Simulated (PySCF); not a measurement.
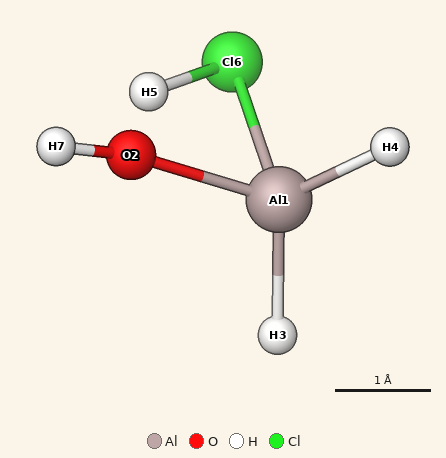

**Figure 1.** The input geometry (ball-and-stick view, seen at a tilt; atoms are numbered from 1 in the order of the input). Sticks mark near contacts.

## Run report: AlH$_{4}$ClO, frequency calculation

The run: frequency calculation of AlH$_{4}$ClO. Method and program: RKS PBE0-D4/def2-SVP, density fitting (PySCF 2.14.0).

### The input
```python
import json, numpy as np
from pyscf import gto, scf, dft, mp, cc
EV, BOHR = 27.211386245988, 0.529177210903
mol = gto.M(atom="""
Al -0.590200 -0.478500 -0.101500
O 0.662600 0.624100 -0.627200
H -0.273900 -1.940600 -0.473100
H -1.996800 0.137800 -0.231200
H 0.737300 0.536000 0.652200
Cl 0.209000 -0.051200 1.922700
H 1.252000 1.172500 -1.142000
""", basis="def2-svp", charge=0, spin=0, max_memory=7225, verbose=0)
def mean_field(mol, dm=None):
    mf = dft.RKS(mol, xc="pbe0").density_fit()
    mf.conv_tol = 1e-9; mf.grids.level = 4
    mf.kernel(dm0=dm)
    if not mf.converged: mf = mf.newton().run(mf.mo_coeff, mf.mo_occ)
    assert mf.converged
    return mf
def d4(mol):
    from pyscf.dispersion.dftd4 import DFTD4Dispersion
    real = gto.M(atom=[(mol.atom_pure_symbol(i), mol.atom_coord(i)) for i in range(7)], unit='B', charge=mol.charge, spin=None, basis='def2-svp', verbose=0)
    r = DFTD4Dispersion(real, xc="pbe0", atm=True).get_dispersion(grad=True); return r["energy"], r["gradient"]
def energy_and_gradient(mol, dm=None):
    mf = mean_field(mol, dm); e, g = d4(mol)
    return mf, (mf.e_tot + e) * EV, (mf.nuc_grad_method().kernel()[:7] + g) * EV / BOHR
out = {}
from pyscf.hessian import thermo
mf = mean_field(mol); n = mol.natm; h = mf.Hessian().kernel(); x0 = mol.atom_coords()
for i in range(n):
    for a in range(3):
        g = []
        for s in (1, -1):
            x = x0.copy(); x[i, a] += s * 0.005; g.append(d4(mol.set_geom_(x, unit='B', inplace=False))[1])
        h[i, :, a, :] += (g[0] - g[1]) / 0.01
for i in range(n): h[i, i] -= h[i].sum(0)  # translational sum rule: the analytic Hessian lacks the grid's response
w = thermo.harmonic_analysis(mol, h, imaginary_freq=False)['freq_wavenumber']; r = w[w > 0] * 1.239842e-4; T = [298.15, 498.15, 698.15, 898.15]
print("Vibrations: " + " ".join(f"{a:.2f}" for a in w) + f" cm⁻¹, zero-point energy {r.sum() / 2:.6f} eV")
A = [r.sum() / 2 + 8.617333e-5 * t * np.log(1 - np.exp(-r / 8.617333e-5 / t)).sum() for t in T]
out.update(energy=(mf.e_tot + d4(mol)[0]) * EV, converged=True, hessian=(h.transpose(0, 2, 1, 3).reshape(3 * n, -1) * EV / BOHR**2).round(5).tolist(), temperatures=T, free_energy=A)
out['s2'] = mf.spin_square()[0]; out['nelec'] = mol.nelec
print(f"Total energy {out['energy']:.6f} eV, <S^2> {out['s2']:.4f}")
json.dump(out, open("out.json", "w"), default=float)
```

Run on 4 threads of Intel Xeon @ 2.60GHz, 23 GiB of memory available, shared host.

Launch command:
```bash
OMP_NUM_THREADS=4 python run.py
```

### The program's output
```
Vibrations: -714.78 -408.31 328.88 398.60 442.56 465.11 608.21 743.70 751.99 768.42 923.63 1773.19 2124.92 2126.82 4024.01 cm⁻¹, zero-point energy 0.959640 eV
Total energy -21215.847363 eV, <S^2> 0.0000
```

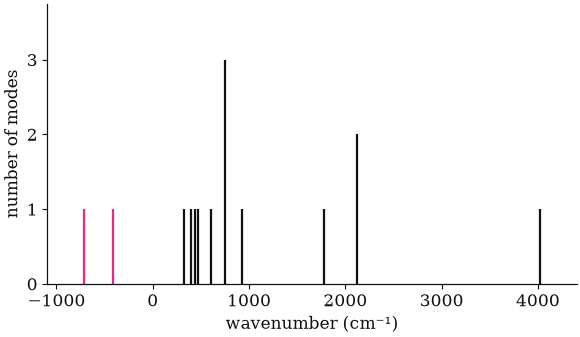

**Figure 2.** Harmonic vibrational wavenumbers from the force constants; neighbouring modes closer than 22 cm⁻¹ are counted in one stick, and imaginary ones are drawn at negative wavenumbers. 15 modes from 715i to 4024 cm⁻¹, 2 imaginary beyond 8i (715i, 408i cm⁻¹): not a minimum.

### Key numbers

| quantity | value |
| --- | --- |
| outcome | converged |
| total energy | −21215.8474 eV |
| wall time | 34 s (CPU time 1.8 min) |
| peak memory | 0.96 GiB |
